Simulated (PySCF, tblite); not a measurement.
# C5H16BN: a rotation path, then NMR shifts on frames, part 2 of 2

tblite 0.8.0 and PySCF 2.14.0. Atoms count from 0. Earlier steps stand in the parts before.

## (6) Nuclear shieldings: image 7, PBE0/pcSseg-1

What the job is given:

```
{"job": {"kind": "nmr", "xc": "PBE0", "basis": "pcSseg-1", "pop": false}, "charge": 0, "multiplicity": 1}
B     -1.840300     0.686900    -1.251400
N     -0.837800     0.077500    -0.079200
C     -1.492300    -1.077400     0.526500
C     -0.621500     1.113700     0.925800
C      0.419700    -0.306000    -0.734400
C      1.536400    -0.847600     0.174800
C      2.709400     0.122300     0.277100
H     -2.003000    -0.188600    -2.044200
H     -2.853700     0.995400    -0.704100
H     -1.271900     1.625600    -1.716800
H     -2.480900    -0.781700     0.869200
H     -0.927500    -1.477700     1.372700
H     -1.612500    -1.857300    -0.222100
H     -0.097700     1.953600     0.474900
H     -0.047900     0.743600     1.779600
H     -1.587500     1.471300     1.275600
H      0.160600    -1.042400    -1.496000
H      0.775300     0.578200    -1.264600
H      1.153000    -1.054300     1.174500
H      1.900200    -1.796100    -0.223900
H      3.493000    -0.285000     0.913400
H      3.130700     0.297900    -0.710100
H      2.391300     1.075100     0.692900
```

Level: GIAO PBE0/pcSseg-1 NMR shielding, non-relativistic, gas phase.

What it wrote:

```text
coarse grid: 17504 points
cycle   1  E = -279.2490107484  dE =  4.976e-01  |g| = 4.886e-01  |ddm| = 3.832e+00
cycle   2  E = -279.2536697534  dE = -4.659e-03  |g| = 5.157e-01  |ddm| = 9.407e-01
cycle   3  E = -279.3181496679  dE = -6.448e-02  |g| = 6.970e-02  |ddm| = 4.080e-01
cycle   4  E = -279.3190083577  dE = -8.587e-04  |g| = 3.214e-02  |ddm| = 8.352e-02
cycle   5  E = -279.3192462344  dE = -2.379e-04  |g| = 4.839e-03  |ddm| = 2.917e-02
cycle   6  E = -279.3192513733  dE = -5.139e-06  |g| = 1.802e-03  |ddm| = 5.777e-03
final grid: 164192 points
cycle   7  E = -279.3618972388  dE = -8.573e-05  |g| = 1.144e-02  |ddm| = 4.259e-02
cycle   8  E = -279.3618901821  dE =  7.057e-06  |g| = 1.260e-02  |ddm| = 2.035e-02
cycle   9  E = -279.3619316843  dE = -4.150e-05  |g| = 1.012e-03  |ddm| = 1.095e-02
cycle  10  E = -279.3619318907  dE = -2.064e-07  |g| = 3.604e-04  |ddm| = 1.043e-03
cycle  11  E = -279.3619319144  dE = -2.368e-08  |g| = 8.519e-05  |ddm| = 2.320e-04
cycle  12  E = -279.3619319159  dE = -1.527e-09  |g| = 2.536e-05  |ddm| = 9.555e-05
cycle  13  E = -279.3619319161  dE = -1.668e-10  |g| = 3.710e-06  |ddm| = 2.508e-05
converged SCF energy = -279.3619319161

GIAO shielding tensors (ppm)
atom      isotropic    diamagn.    paramagn.     s11        s22        s33       span
  0 B      111.417     190.026     -78.609     86.926     92.438    154.887     67.961
  1 N      211.993     320.645    -108.651    193.832    219.983    222.164     28.332
  2 C      138.631     249.063    -110.432    110.462    120.237    185.194     74.733
  3 C      139.477     250.501    -111.024    112.841    122.140    183.449     70.608
  4 C      121.694     250.587    -128.893     96.710    110.833    157.538     60.828
  5 C      168.577     249.665     -81.087    162.038    165.225    178.469     16.431
  6 C      168.530     246.894     -78.364    151.694    167.190    186.705     35.011
  7 H       29.607      31.945      -2.337     26.269     27.068     35.484      9.215
  8 H       29.658      32.074      -2.416     26.610     26.919     35.447      8.837
  9 H       29.629      31.909      -2.280     26.355     27.012     35.520      9.165
 10 H       28.944      30.577      -1.632     24.904     26.824     35.105     10.201
 11 H       29.432      31.894      -2.462     24.792     28.398     35.105     10.313
 12 H       29.425      31.260      -1.835     25.817     26.384     36.073     10.256
 13 H       29.326      32.204      -2.878     25.849     26.902     35.226      9.377
 14 H       29.511      32.793      -3.282     25.339     28.436     34.760      9.421
 15 H       28.892      31.233      -2.341     24.822     26.950     34.904     10.082
 16 H       28.459      34.015      -5.556     23.085     29.724     32.569      9.484
 17 H       29.117      34.620      -5.503     23.772     30.637     32.943      9.171
 18 H       30.404      33.781      -3.377     25.722     31.500     33.989      8.267
 19 H       30.276      31.432      -1.156     24.553     29.250     37.024     12.471
 20 H       30.574      27.906       2.668     25.738     27.445     38.538     12.801
 21 H       30.708      29.381       1.326     26.540     28.494     37.088     10.548
 22 H       30.800      30.885      -0.085     26.000     31.017     35.383      9.384
```

It took 85 s on 1 thread of Intel Xeon at 2.50GHz, shared host; peak memory 0.9 GiB.

This run: δ C4 65.2, C2 48.3, C3 47.4, C6 18.4, H16 3.26, H15 2.82 ppm.

## (7) NMR shieldings: image 8, PBE0/pcSseg-1

What the job is given:

```
{"job": {"kind": "nmr", "xc": "PBE0", "basis": "pcSseg-1", "pop": false}, "charge": 0, "multiplicity": 1}
B     -1.835900     0.686400    -1.252300
N     -0.826200     0.072100    -0.092500
C     -1.498700    -1.052600     0.549500
C     -0.567700     1.115700     0.892900
C      0.408300    -0.356400    -0.765400
C      1.549300    -0.869800     0.128000
C      2.651400     0.162800     0.349900
H     -2.022500    -0.191300    -2.036800
H     -2.834200     1.012300    -0.688500
H     -1.267300     1.614600    -1.739100
H     -2.454800    -0.714000     0.942200
H     -0.908800    -1.473300     1.368400
H     -1.692300    -1.827100    -0.188900
H     -0.062000     1.947700     0.408900
H      0.038100     0.748700     1.725100
H     -1.517800     1.478100     1.279600
H      0.113100    -1.130500    -1.475200
H      0.761300     0.494300    -1.351000
H      1.165500    -1.200800     1.093900
H      1.993900    -1.745500    -0.348700
H      3.439300    -0.254800     0.973600
H      3.091900     0.453400    -0.601000
H      2.271500     1.056800     0.837300
```

With the program's defaults for keys left out, this is: GIAO PBE0/pcSseg-1 NMR shielding, non-relativistic, gas phase.

What it wrote:

```text
coarse grid: 17504 points
cycle   1  E = -279.2490106918  dE =  4.998e-01  |g| = 4.886e-01  |ddm| = 3.832e+00
cycle   2  E = -279.2542084881  dE = -5.198e-03  |g| = 5.132e-01  |ddm| = 9.405e-01
cycle   3  E = -279.3182225830  dE = -6.401e-02  |g| = 6.891e-02  |ddm| = 4.075e-01
cycle   4  E = -279.3190545787  dE = -8.320e-04  |g| = 3.209e-02  |ddm| = 8.286e-02
cycle   5  E = -279.3192912878  dE = -2.367e-04  |g| = 4.885e-03  |ddm| = 2.914e-02
cycle   6  E = -279.3192965038  dE = -5.216e-06  |g| = 1.811e-03  |ddm| = 5.831e-03
final grid: 164192 points
cycle   7  E = -279.3624055208  dE = -9.082e-05  |g| = 1.164e-02  |ddm| = 4.295e-02
cycle   8  E = -279.3623983223  dE =  7.199e-06  |g| = 1.281e-02  |ddm| = 2.065e-02
cycle   9  E = -279.3624411054  dE = -4.278e-05  |g| = 1.038e-03  |ddm| = 1.108e-02
cycle  10  E = -279.3624413225  dE = -2.171e-07  |g| = 3.711e-04  |ddm| = 1.086e-03
cycle  11  E = -279.3624413475  dE = -2.506e-08  |g| = 9.079e-05  |ddm| = 2.401e-04
cycle  12  E = -279.3624413492  dE = -1.705e-09  |g| = 2.645e-05  |ddm| = 9.968e-05
cycle  13  E = -279.3624413494  dE = -1.783e-10  |g| = 3.894e-06  |ddm| = 2.679e-05
converged SCF energy = -279.3624413494

GIAO shielding tensors (ppm)
atom      isotropic    diamagn.    paramagn.     s11        s22        s33       span
  0 B      111.583     189.943     -78.360     87.617     92.173    154.960     67.343
  1 N      211.657     320.587    -108.930    192.326    220.647    221.999     29.673
  2 C      138.364     249.137    -110.773    109.354    120.447    185.292     75.938
  3 C      138.450     250.733    -112.283    113.683    121.103    180.564     66.881
  4 C      122.412     250.244    -127.832     98.756    112.428    156.053     57.297
  5 C      167.943     249.335     -81.392    160.449    165.669    177.710     17.261
  6 C      168.799     246.993     -78.194    153.248    166.061    187.090     33.842
  7 H       29.623      31.912      -2.288     26.278     27.068     35.524      9.246
  8 H       29.675      32.017      -2.341     26.546     26.994     35.485      8.939
  9 H       29.629      31.878      -2.249     26.443     26.958     35.487      9.044
 10 H       28.979      30.644      -1.665     25.073     26.793     35.073     10.000
 11 H       29.353      31.915      -2.562     24.676     28.406     34.978     10.302
 12 H       29.412      31.175      -1.763     25.682     26.451     36.103     10.421
 13 H       29.266      32.281      -3.016     25.761     26.981     35.055      9.294
 14 H       29.530      32.963      -3.433     25.253     28.637     34.699      9.446
 15 H       28.933      31.360      -2.428     24.938     27.001     34.859      9.921
 16 H       28.552      33.907      -5.356     23.044     29.730     32.880      9.836
 17 H       28.965      34.222      -5.256     23.672     30.553     32.671      8.998
 18 H       30.314      33.455      -3.141     25.636     31.331     33.975      8.338
 19 H       30.273      31.130      -0.857     24.352     29.264     37.203     12.851
 20 H       30.580      27.973       2.607     25.768     27.481     38.492     12.724
 21 H       30.731      29.482       1.249     26.676     28.399     37.119     10.443
 22 H       30.709      31.041      -0.331     25.770     31.368     34.990      9.220
```

Wall time 85 s (1 thread of Intel Xeon at 2.50GHz, shared host); peak memory 0.9 GiB.

In short: δ C4 64.5, C2 48.6, C3 48.5, C5 19.0, H16 3.17, H15 2.78 ppm.

## (8) Run by run: NMR shifts

Shifts (ppm) of some atoms, chosen among heavy atoms and hydrogens apart, with basis size and wall time:

```tsv
frame	C4	C2	C3	C5	C6	H16	H17	functions	time
image 0	66.8	48.9	48.9	19.2	13.4	2.80	2.80	199	85 s
image 3	66.3	48.4	47.6	18.3	15.5	3.23	2.46	199	87 s
image 6	65.4	48.1	46.7	18.0	18.1	3.32	2.52	199	88 s
image 7	65.2	48.3	47.4	18.3	18.4	3.26	2.60	199	85 s
image 8	64.5	48.6	48.5	19.0	18.1	3.17	2.75	199	85 s
```

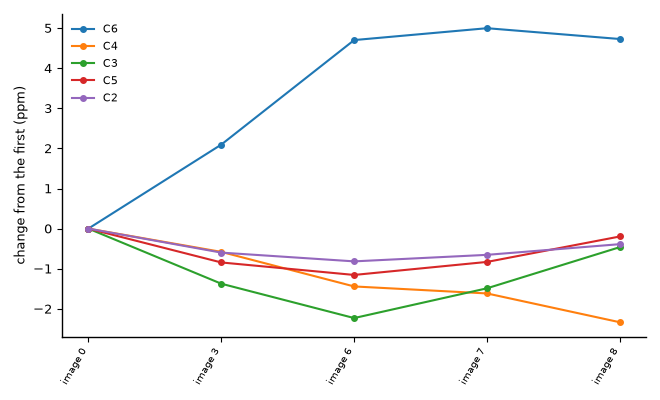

How five of the tabulated atoms move from run to run.

## (9) Results

What follows sums up all 2 parts.

| quantity | value |
| --- | --- |
| barrier | 0.086 eV (2.0 kcal/mol) at image 6 |
| end to end (GFN2-xTB) | 0.073 eV |
| 13C shifts against TMS (PBE0/pcSseg-1, image 0) | 66.8, 48.9, 48.9, 19.2, 13.4 ppm |
| 1H shifts against TMS (PBE0/pcSseg-1, image 0) | 2.87, 2.86, 2.80, 2.80, 2.39, 2.39, 2.27, 2.27, 2.12, 2.12, 2.06, 1.37, 1.37, 1.32 ppm and more |
| 11B shifts against BF3·OEt2 (PBE0/pcSseg-1, image 0) | -11.5 ppm |
| 15N shifts against NH3 (PBE0/pcSseg-1, image 0) | 55.6 ppm |
| range of the shift of C6 | 13.4 to 18.4 ppm |

Along the band the dihedral turns by 78°, and the top (dihedral -121°) lies 2.0 kcal/mol above the start (GFN2-xTB, rough), so at room temperature this motion is fast. The top was not checked by a frequency run. Shifts at one fixed geometry are not the observed spectrum, which averages over the motion. Across the 5 runs the shift of C6 moves most, between 13.4 (image 0) and 18.4 ppm (image 7).
